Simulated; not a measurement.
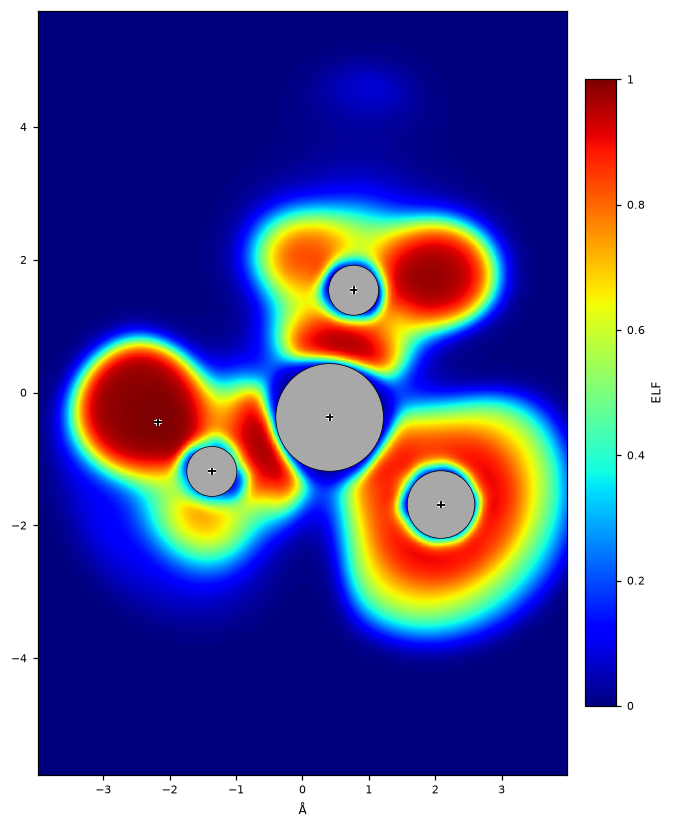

The ELF on a plane through atoms (crosses mark nuclei in the plane; grey discs cover the cores).

The calculation used isolated molecule in a Gaussian basis; Kohn-Sham density functional theory, functional PBE0.

Candidates:
A. CH5FNSi (SMILES C[Si](=[NH2+])F) (charge +1)
B. C2H8AlClGe (SMILES [CH3][Al]([Cl])[CH2][GeH3])
C. BClH2OSi (SMILES O=B[SiH2]Cl)

Question: Which candidate gave the map?

Answer: Candidate B: C2H8AlClGe on the plane of atoms C1, Al3 and Cl4, which holds C, Al, Cl and H. C–Al (1.95 Å): the ELF peaks at about 0.95 between the atoms: a polar covalent bond. Al–Cl (2.13 Å): the ELF peaks at about 0.90 in the valence shell of Cl, 0.9 Å from its nucleus, and is about 0.80 at the midpoint.

Run times: 3 timed runs behind this needed 7.8 to 14 s of wall time each, on 1 to 2 threads of AMD EPYC 7R43 (Zen 3) or Intel Xeon Platinum 8259CL (Skylake/Cascade Lake). Shared hosts; development build.
